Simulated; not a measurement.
## Electronic structure of CH$_{7}$BOSi (SMILES B[SiH2]OC) in real space

The calculation's input:

```
crystal:
  periodic: [false, false, false]
  atoms:
    - {symbol: B, position_ang: [-1.709346, 1.465805, -0.828296]}
    - {symbol: Si, position_ang: [-0.630270, 0.228226, 0.312262]}
    - {symbol: O, position_ang: [0.753682, -0.235757, -0.453759]}
    - {symbol: C, position_ang: [1.684156, -1.105786, 0.144204]}
    - {symbol: H, position_ang: [-1.379159, 1.807834, -1.924160]}
    - {symbol: H, position_ang: [-2.743411, 1.890395, -0.400223]}
    - {symbol: H, position_ang: [-0.295733, 0.894352, 1.611981]}
    - {symbol: H, position_ang: [-1.447497, -0.976566, 0.667053]}
    - {symbol: H, position_ang: [2.082839, -0.688948, 1.077090]}
    - {symbol: H, position_ang: [1.236893, -2.082631, 0.364690]}
    - {symbol: H, position_ang: [2.513145, -1.253923, -0.550240]}
basis:
  gaussian: {orbitals: def2-TZVPP}
hamiltonian: {xc: pbe0, dispersion: d4}
output: {orbitals: {seedname: orbitals}}
```

Run with:

```sh
dft run in.yaml --threads 2 --pin off --events-out ev --progress --plain --max-ram 4352MiB
```

Geometry: PBE0-D4/def2-TZVP.

Theory: RKS PBE0-D4/def2-TZVPP.

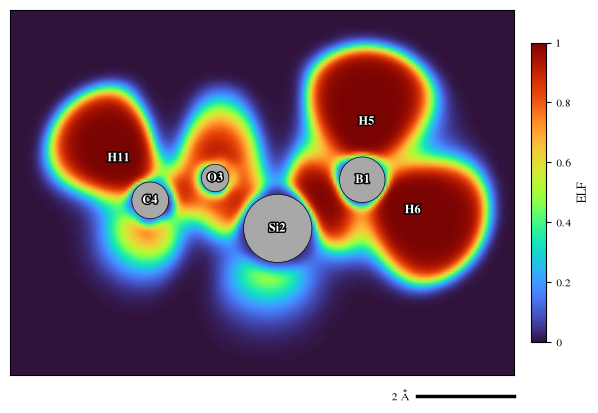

Figure 1. ELF on the plane of atoms O3, C4 and H11. Grey discs cover the atomic cores.

> Describe what can be read from this map.

- The plane passes through B, Si, O, C and H nuclei.
- C–O (1.41 Å): the ELF peaks at about 0.85 between the atoms (a shared but strongly polarised pair).
- Si–O (1.65 Å): the ELF peaks at about 0.90 between the atoms (a shared but strongly polarised pair).
- Si–B (2.00 Å): the ELF peaks at about 1 between the atoms; a covalent bond.
- C–H (1.09 Å): the ELF climbs to about 1 towards the hydrogen, as it does in any bond to H; a covalent bond by its length.
- B–H (1.19 Å): the ELF climbs to about 1 towards the hydrogen (an ordinary covalent bond to hydrogen).
- The ELF also peaks beside O3, away from the bonds: lone-pair regions.

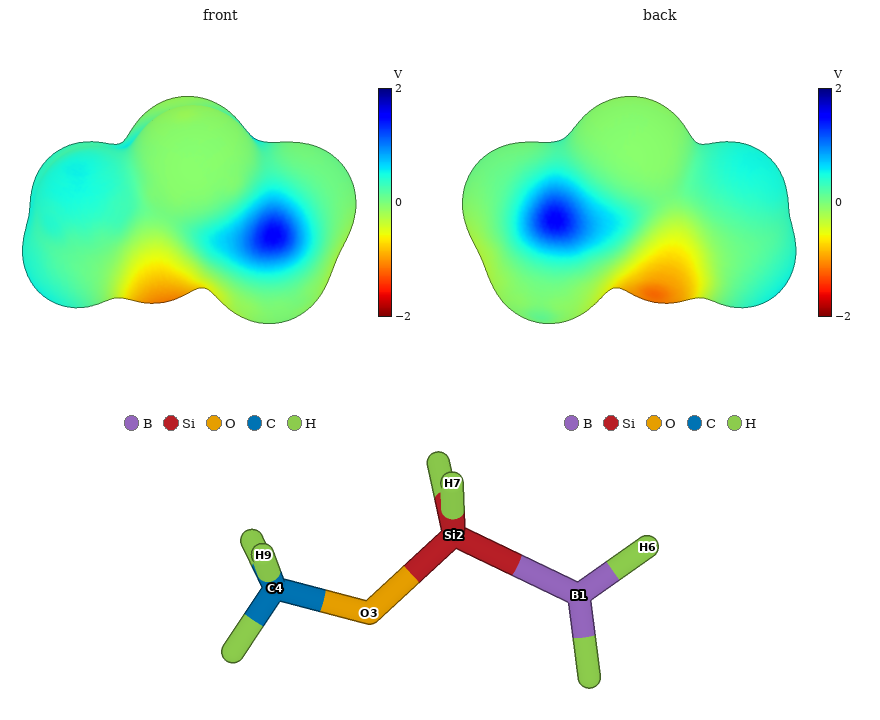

Figure 2. The electrostatic potential painted on the density surface at 0.001 e/bohr³, seen from the front and from behind; red is negative and blue positive. The bare structure is drawn below in the same view.

> Where is the surface potential most negative and most positive?

The most negative region (about −1.1 V) lies over O3, the most positive (about +1.5 V) over B1. O3 is a likely acceptor of a hydrogen bond.

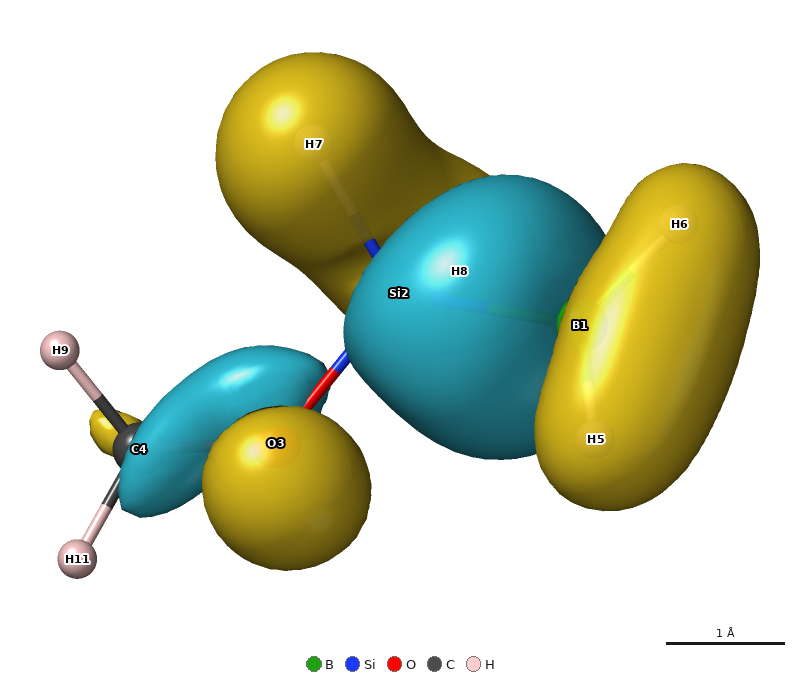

Figure 3. The HOMO−1 at ±0.1 Å⁻³ᐟ² (yellow and cyan are the two phases), seen at a tilt.

> Where does this orbital lie, and at what energy?

Its weight (Hirshfeld) is mainly on Si2 (about 30 %), B1 (about 30 %), O3 (about 10 %), H8 (about 5 %) and H7 (about 5 %). Its energy is −8.21 eV.

Time and hardware: the PBE0-D4/def2-TZVPP single point behind this (11 atoms in its input) took 2.9 s of wall time on 2 threads of Arm Neoverse V2. The host was shared, so the time is rough. The program was a development build.
